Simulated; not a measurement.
## Run report: ZrSe$_{2}$Cl, geometry relaxation (part 1 of 3)

The run: geometry relaxation of ZrSe$_{2}$Cl (slab, 4 atoms in the cell). Method and program: DFT PBE+D3(BJ), scalar-relativistic, plane waves, PAW, PAW set soft_1, spin-polarised.

The input holds or restrains some coordinates.

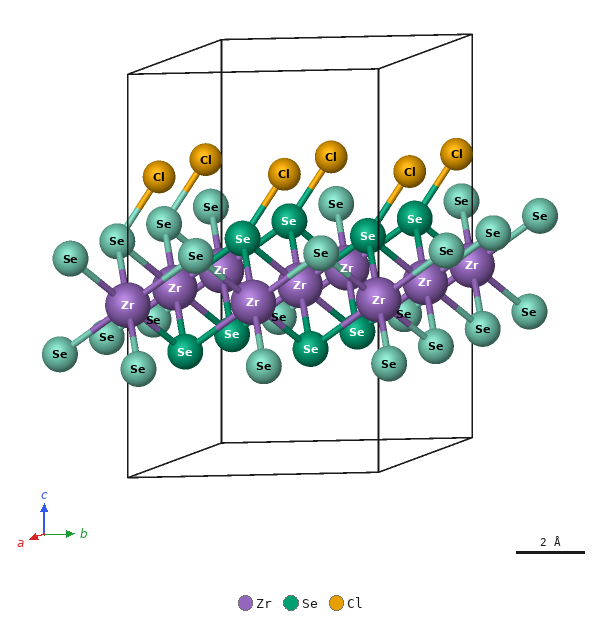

**Figure 1.** The structure as given in the input (ball-and-stick view of the 2 × 2 repeat of the cell, with the vacuum cut short, seen slightly off an axis; neighbours outside the cell are drawn fainter).

## Input
```yaml
crystal:
  lattice:
    - [3.7546338431, 0.0, 0.0]
    - [-1.8773169215, 3.2516082901, 0.0]
    - [0.0, 0.0, 18.6876060375]
  atoms:
    - { symbol: Zr, position: [0.0, 0.0, 0.2993322423] }
    - { symbol: Se, position: [0.3333333333, 0.6666666667, 0.3846188764] }
    - { symbol: Se, position: [0.6666666667, 0.3333333333, 0.2140456082] }
    - { symbol: Cl, position: [0.3333333333, 1.0, 0.4864294884], spin: 1.0 }
basis:
  ecutwfc: 420
kpoints:
  mp_grid: { grid: [9, 9, 1] }
hamiltonian:
  xc: pbe
  pseudopotentials: { kind: paw, paw: { folder: soft_1 } }
  dispersion: d3bj
scf:
  occupations: { method: gaussian, width: 0.05 }
output:
  forces: true
  eigenvalues: true
  populations: true
magnetization:
  spin_polarized: true
relax:
  adjacent_minimum: "off"
  f_tol: 0.025
  max_steps: 16
  constraints: [{ sites: [0, 1, 2] }, { sites: [3], fix: xy }]
efield:
  axis: 3
  dipole_correction: true
  ramp_width: 0.04
```

Hardware: 1 thread of Intel Xeon (Granite Rapids), 32 GiB of memory available, shared host.

Run as:
```bash
dft run input.yaml --threads 1 --pin off --max-ram 3072MiB --backend cpu --events-out ev --progress --plain --runs-dir out
```

## The program's output
```
Engine: dft, x86_64-unknown-linux-gnu
Pseudopotentials: kind: paw
Pseudopotential: Zr, paw, valence charge 12, recommended cutoff 420 eV (normal), [file]
Pseudopotential: Se, paw, valence charge 16, recommended cutoff 420 eV (normal), [file]
Pseudopotential: Cl, paw, valence charge 7, recommended cutoff 420 eV (normal), [file]
Functional definition: PBE
  parameter kappa = 0.804
  parameter beta = 0.06672455060314922
  exchange = pbe_x(kappa = kappa, mu = beta*pi^2/3)
  correlation = pbe_c(beta = beta)
Crystal: 4 atoms, lattice volume = 228.149 Å³
Basis set: ecut = 420 eV, 4515 PW (Γ), exchange–correlation on 54×54×250 points (8 copies of the dense FFT grid, shifted against one another)
Bands: 32, of which v1, the nominal top of the filled ones, is band 26 counted from 1 (25 counted from 0)
Symmetry: 1 space group operations
k-points: 41 of 81 (time reversal used)
Non-local potential: Zr, projectors of the file, l = 0: 3, l = 1: 2, l = 2: 2, l = 3: 1
Non-local potential: Se, projectors of the file, l = 0: 2, l = 1: 2, l = 2: 3, l = 3: 1
Non-local potential: Cl, projectors of the file, l = 0: 2, l = 1: 2, l = 2: 1
PAW form: soft (Blöchl's): semilocal exchange-correlation on the pseudo side does not see the compensation charge
PAW one-centre angular grid: Zr, 590 points (default); XC on 64 Gauss nodes
PAW one-centre angular grid: Se, 590 points (default); XC on 64 Gauss nodes
PAW one-centre angular grid: Cl, 110 points (default); XC on 64 Gauss nodes
Initial density: superposition of atomic densities (neutral atoms: chi_scale 0, normalization atom)
Starting moments: Σ|m| = 1 μB on 1 of 4 sites
Initial wavefunctions: pseudopotential atomic-orbital guess
Functional: x = pbe(κ = 0.804, μ = 0.2195149727645171), c = pbe(β = 0.06672455060314922)
iter 1 solved again at ethr=2.99e-3 eV; its pass at ethr=3.10e-3 eV (dr2=1.52e0 eV) is discarded
SCF iter   1: F=—  HF=-16205.707793 eV  |F-HF|=—  |Δ(HF+E_count)|=         —  Δρ=1.51e-2 (↑1.11e-2 ↓1.51e-2)  dr2=1.52e0  dr2_m=1.07e-1  M=0.734 μB ∫|m|=0.753 μB  β_m=1.00  ethr=2.99e-3  p=0.000 e·Å  D=1.17e-5 V/Å  ΔV_dip=-0.00 eV  dr2_dipole=2.45e-2  V_vac-E_F(+/−)=6.25/6.25 eV  ⟨swp⟩=1.0  Hψ=16054  notcnv=0
Mixer restart at iter 1: flushing history
efield: sawtooth ramp at fractional position 0.8302 (placed from the atoms, in the widest stretch of the axis that holds none; the zero of the levels goes with the place), width 0.0400; the density the first Hamiltonian is built on has a dipole p = 0.000 e·Å; the dipole correction subtracts the counter field D = 1.17e-5 V/Å, which shifts the + side's vacuum level by -0.00 eV against the − side's; the planar-averaged density in the ramp window peaks in size at 8.5e-6 e/Å³
preconditioner: auto → LDOS  [metal: Δε(μ)=0.016 eV  Ē_g=9.084 eV  σ=0.050 eV  W_gap=0.17  n_scr=42 (ndim 8)  ℏωp=11.8 eV  f_vac=0.563  D(μ)=1.71/eV (n_scr^D=6)]
spin=Collinear: LDOS preconditioning applied to the charge; magnetization (m = ρ↑ − ρ↓) channel mixes plain (no charge-response kernel on spin).
SCF iter   2: F=—  HF=-16205.746375 eV  |F-HF|=—  |Δ(HF+E_count)|=   3.86e-2  Δρ=7.69e-3 (↑6.95e-3 ↓7.69e-3)  dr2=5.78e-1  dr2_m=2.32e-3  M=0.761 μB ∫|m|=0.782 μB  β_m=0.43  ethr=2.99e-3  p=-0.027 e·Å  D=-2.13e-2 V/Å  ΔV_dip=0.40 eV  dr2_dipole=1.67e-2  V_vac-E_F(+/−)=6.27/5.87 eV  ⟨swp⟩=2.4  Hψ=4014  notcnv=0  defer=15
density mixer auto → msr1: a metal under ldos (density of states about μ 0.70 of a free-electron gas's, 42 screened modes)
SCF iter   3: F=—  HF=-16205.774324 eV  |F-HF|=—  |Δ(HF+E_count)|=   2.79e-2  Δρ=4.00e-3 (↑4.00e-3 ↓3.87e-3)  dr2=9.56e-2  dr2_m=1.64e-2  M=0.770 μB ∫|m|=0.812 μB  β_m=0.69  ethr=1.13e-3  p=-0.062 e·Å  D=-4.94e-2 V/Å  ΔV_dip=0.92 eV  dr2_dipole=1.47e-2  V_vac-E_F(+/−)=6.33/5.41 eV  ⟨swp⟩=2.4  Hψ=4213  notcnv=0  defer=65
SCF iter   4: F=—  HF=-16205.818303 eV  |F-HF|=—  |Δ(HF+E_count)|=         —  Δρ=9.99e-4 (↑9.99e-4 ↓6.92e-4)  dr2=5.80e-3  dr2_m=9.19e-4  M=0.711 μB ∫|m|=0.742 μB  β_m=0.69  ethr=1.87e-4  p=-0.075 e·Å  D=-5.95e-2 V/Å  ΔV_dip=1.11 eV  dr2_dipole=1.51e-3  V_vac-E_F(+/−)=6.34/5.23 eV  ⟨swp⟩=2.2  Hψ=3919  notcnv=0  defer=89
SCF iter   5: F=—  HF=-16205.819936 eV  |F-HF|=—  |Δ(HF+E_count)|=   1.63e-3  Δρ=4.37e-4 (↑4.37e-4 ↓3.54e-4)  dr2=9.58e-4  dr2_m=2.81e-4  M=0.683 μB ∫|m|=0.710 μB  β_m=0.84  ethr=1.14e-5  p=-0.075 e·Å  D=-5.92e-2 V/Å  ΔV_dip=1.11 eV  dr2_dipole=3.92e-4  V_vac-E_F(+/−)=6.32/5.22 eV  ⟨swp⟩=2.2  Hψ=3568  notcnv=0  defer=90
SCF iter   6: F=—  HF=-16205.820688 eV  |F-HF|=—  |Δ(HF+E_count)|=   7.52e-4  Δρ=2.33e-4 (↑2.13e-4 ↓2.33e-4)  dr2=1.40e-4  dr2_m=7.55e-5  M=0.649 μB ∫|m|=0.673 μB  β_m=0.79  ethr=1.88e-6  p=-0.073 e·Å  D=-5.76e-2 V/Å  ΔV_dip=1.08 eV  dr2_dipole=5.16e-8  V_vac-E_F(+/−)=6.29/5.21 eV  ⟨swp⟩=2.1  Hψ=3699  notcnv=0  defer=94
SCF iter   7: F=—  HF=-16205.820773 eV  |F-HF|=—  |Δ(HF+E_count)|=   8.55e-5  Δρ=1.30e-4 (↑1.15e-4 ↓1.30e-4)  dr2=2.99e-5  dr2_m=2.81e-5  M=0.637 μB ∫|m|=0.660 μB  β_m=0.90  ethr=2.75e-7  p=-0.072 e·Å  D=-5.75e-2 V/Å  ΔV_dip=1.07 eV  dr2_dipole=3.27e-7  V_vac-E_F(+/−)=6.29/5.21 eV  ⟨swp⟩=2.7  Hψ=5018  notcnv=0  defer=94
SCF iter   8: F=—  HF=-16205.820819 eV  |F-HF|=—  |Δ(HF+E_count)|=   4.58e-5  Δρ=2.84e-5 (↑2.84e-5 ↓2.53e-5)  dr2=7.03e-6  dr2_m=4.53e-7  M=0.625 μB ∫|m|=0.647 μB  β_m=0.81  ethr=5.86e-8  p=-0.073 e·Å  D=-5.77e-2 V/Å  ΔV_dip=1.08 eV  dr2_dipole=6.85e-7  V_vac-E_F(+/−)=6.29/5.21 eV  ⟨swp⟩=2.8  Hψ=4893  notcnv=0  defer=95
SCF iter   9: F=—  HF=-16205.820818 eV  |F-HF|=—  |Δ(HF+E_count)|=   6.31e-7  Δρ=8.76e-6 (↑8.76e-6 ↓8.09e-6)  dr2=1.31e-6  dr2_m=5.48e-8  M=0.624 μB ∫|m|=0.645 μB  β_m=0.81  ethr=1.38e-8  p=-0.073 e·Å  D=-5.78e-2 V/Å  ΔV_dip=1.08 eV  dr2_dipole=5.35e-7  V_vac-E_F(+/−)=6.29/5.21 eV  ⟨swp⟩=2.0  Hψ=4641  notcnv=0  defer=95
SCF iter  10: F=—  HF=-16205.820819 eV  |F-HF|=—  |Δ(HF+E_count)|=   1.15e-7  Δρ=5.21e-6 (↑4.22e-6 ↓5.21e-6)  dr2=8.61e-8  dr2_m=3.57e-8  M=0.624 μB ∫|m|=0.646 μB  β_m=0.80  ethr=2.57e-9  p=-0.073 e·Å  D=-5.79e-2 V/Å  ΔV_dip=1.08 eV  dr2_dipole=1.70e-8  V_vac-E_F(+/−)=6.29/5.21 eV  ⟨swp⟩=10.2  Hψ=10356  notcnv=0
SCF iter  11: F=-16205.820819 eV  HF=-16205.820819 eV  |F-HF|=3.90e-9  |Δ(HF+E_count)|=   1.27e-7  Δρ=1.33e-6 (↑9.99e-7 ↓1.33e-6)  dr2=1.34e-8  dr2_m=1.50e-9  M=0.624 μB ∫|m|=0.645 μB  ethr=1.69e-10  p=-0.073 e·Å  D=-5.79e-2 V/Å  ΔV_dip=1.08 eV  dr2_dipole=4.55e-9  V_vac-E_F(+/−)=6.29/5.21 eV  ⟨swp⟩=4.4  Hψ=6810  notcnv=0
SCF 1 converged in 11 iterations: F = -16205.820819 eV  dr2 = 1.34e-8
  greatest PAW one-centre occupation: 1.000 electrons in one spin orbital (limit 2), on the Se atom at site 1 (counted from 0), in its partial waves of l = 2
relax step   1: F+E_penalty+E_count = -16205.82081866 eV  Δ(F+E_penalty+E_count) = +0.000e0 eV  max|allowed force component| = 1.031e0 eV/Å  Δτ_max = 0.0000 Å  (11 SCF iters, dr2 threshold 1.56e-5 eV, accepted)
Initial density: handed on by an earlier stage of this run
Starting moments: Σ|m| = 1 μB on 1 of 4 sites; this step starts from the density that it was given
Initial wavefunctions: those handed on with the density
iter 1 solved again at ethr=2.50e-4 eV; its pass at ethr=3.10e-3 eV (dr2=1.28e-1 eV) is discarded
SCF iter   1: F=—  HF=-16205.899257 eV  |F-HF|=—  |Δ(HF+E_count)|=         —  Δρ=2.62e-3 (↑1.85e-3 ↓2.62e-3)  dr2=1.30e-1  dr2_m=3.19e-3  M=0.605 μB ∫|m|=0.630 μB  β_m=1.00  ethr=2.50e-4  p=-0.073 e·Å  D=-5.79e-2 V/Å  ΔV_dip=1.08 eV  dr2_dipole=4.86e-2  V_vac-E_F(+/−)=6.44/5.36 eV  ⟨swp⟩=1.1  Hψ=8740  notcnv=0  defer=103
efield: sawtooth ramp at fractional position 0.8302 (handed on by an earlier solve), width 0.0400; the density the first Hamiltonian is built on has a dipole p = -0.073 e·Å; the dipole correction subtracts the counter field D = -5.79e-2 V/Å, which shifts the + side's vacuum level by +1.08 eV against the − side's; the planar-averaged density in the ramp window peaks in size at 8.0e-6 e/Å³
preconditioner: auto → LDOS  [metal: Δε(μ)=0.008 eV  Ē_g=8.729 eV  σ=0.050 eV  W_gap=0.09  n_scr=42 (ndim 8)  ℏωp=11.8 eV  f_vac=0.566  D(μ)=2.59/eV (n_scr^D=8)]
spin=Collinear: LDOS preconditioning applied to the charge; magnetization (m = ρ↑ − ρ↓) channel mixes plain (no charge-response kernel on spin).
SCF iter   2: F=—  HF=-16205.894346 eV  |F-HF|=—  |Δ(HF+E_count)|=   4.91e-3  Δρ=1.29e-3 (↑1.17e-3 ↓1.29e-3)  dr2=6.94e-2  dr2_m=1.06e-4  M=0.608 μB ∫|m|=0.631 μB  β_m=0.44  ethr=2.50e-4  p=-0.078 e·Å  D=-6.20e-2 V/Å  ΔV_dip=1.16 eV  dr2_dipole=2.77e-2  V_vac-E_F(+/−)=6.49/5.33 eV  ⟨swp⟩=1.2  Hψ=2647  notcnv=0  defer=103
density mixer auto → msr1: a metal under ldos (density of states about μ 0.76 of a free-electron gas's, 42 screened modes)
SCF iter   3: F=—  HF=-16205.884946 eV  |F-HF|=—  |Δ(HF+E_count)|=   9.40e-3  Δρ=1.08e-3 (↑7.41e-4 ↓1.08e-3)  dr2=8.24e-3  dr2_m=1.45e-3  M=0.612 μB ∫|m|=0.636 μB  β_m=0.72  ethr=1.36e-4  p=-0.089 e·Å  D=-7.06e-2 V/Å  ΔV_dip=1.32 eV  dr2_dipole=3.39e-3  V_vac-E_F(+/−)=6.60/5.28 eV  ⟨swp⟩=2.0  Hψ=3176  notcnv=0  defer=103
SCF iter   4: F=—  HF=-16205.886457 eV  |F-HF|=—  |Δ(HF+E_count)|=   1.51e-3  Δρ=2.62e-4 (↑2.62e-4 ↓1.30e-4)  dr2=3.82e-4  dr2_m=5.79e-5  M=0.616 μB ∫|m|=0.640 μB  β_m=0.82  ethr=1.62e-5  p=-0.095 e·Å  D=-7.56e-2 V/Å  ΔV_dip=1.41 eV  dr2_dipole=6.23e-5  V_vac-E_F(+/−)=6.65/5.24 eV  ⟨swp⟩=2.0  Hψ=3177  notcnv=0  defer=103
SCF iter   5: F=—  HF=-16205.886519 eV  |F-HF|=—  |Δ(HF+E_count)|=   6.24e-5  Δρ=1.61e-4 (↑7.92e-5 ↓1.61e-4)  dr2=1.29e-4  dr2_m=8.88e-6  M=0.618 μB ∫|m|=0.642 μB  β_m=0.71  ethr=7.49e-7  p=-0.097 e·Å  D=-7.72e-2 V/Å  ΔV_dip=1.44 eV  dr2_dipole=2.95e-6  V_vac-E_F(+/−)=6.68/5.24 eV  ⟨swp⟩=2.8  Hψ=3912  notcnv=0  defer=103
iter 6 did not close the SCF: its close was put off for a magnetic moment that had not settled (scf_convergence_deferred on its scf_iter line)
SCF iter   6: F=-16205.886496 eV  HF=-16205.886500 eV  |F-HF|=4.37e-6  |Δ(HF+E_count)|=   1.90e-5  Δρ=3.70e-5 (↑3.70e-5 ↓2.97e-5)  dr2=1.00e-5  dr2_m=1.55e-6  M=0.618 μB ∫|m|=0.642 μB  β_m=0.75  ethr=1.30e-7  p=-0.097 e·Å  D=-7.71e-2 V/Å  ΔV_dip=1.44 eV  dr2_dipole=3.16e-8  V_vac-E_F(+/−)=6.68/5.24 eV  ⟨swp⟩=11.5  Hψ=12814  notcnv=0
iter 7 did not close the SCF: its close was put off for a magnetic moment that had not settled (scf_convergence_deferred on its scf_iter line)
SCF iter   7: F=-16205.886502 eV  HF=-16205.886503 eV  |F-HF|=1.10e-6  |Δ(HF+E_count)|=   2.51e-6  Δρ=1.13e-5 (↑1.13e-5 ↓1.12e-5)  dr2=1.74e-6  dr2_m=1.58e-7  M=0.619 μB ∫|m|=0.642 μB  β_m=0.72  ethr=1.96e-8  p=-0.097 e·Å  D=-7.73e-2 V/Å  ΔV_dip=1.44 eV  dr2_dipole=1.36e-7  V_vac-E_F(+/−)=6.68/5.24 eV  ⟨swp⟩=5.3  Hψ=9893  notcnv=0
SCF iter   8: F=-16205.886503 eV  HF=-16205.886503 eV  |F-HF|=8.50e-8  |Δ(HF+E_count)|=   2.33e-7  Δρ=4.69e-6 (↑4.69e-6 ↓3.45e-6)  dr2=7.24e-8  dr2_m=2.31e-8  M=0.619 μB ∫|m|=0.643 μB  ethr=3.41e-9  p=-0.097 e·Å  D=-7.73e-2 V/Å  ΔV_dip=1.44 eV  dr2_dipole=4.68e-11  V_vac-E_F(+/−)=6.68/5.24 eV  ⟨swp⟩=3.0  Hψ=7228  notcnv=0
SCF 2 converged in 8 iterations: F = -16205.886503 eV  dr2 = 7.24e-8
relax step   2: F+E_penalty+E_count = -16205.88650305 eV  Δ(F+E_penalty+E_count) = -6.568e-2 eV  max|allowed force component| = 3.372e-1 eV/Å  Δτ_max = 0.0985 Å  (8 SCF iters, dr2 threshold 6.64e-5 eV, accepted)
```

The PBE+D3(BJ) relaxation behind this (4 atoms in its input) took 2.2 min of wall time on one thread of Intel Xeon 6975P-C (Granite Rapids). The machine was shared, so the time is rough. The program was a development build.
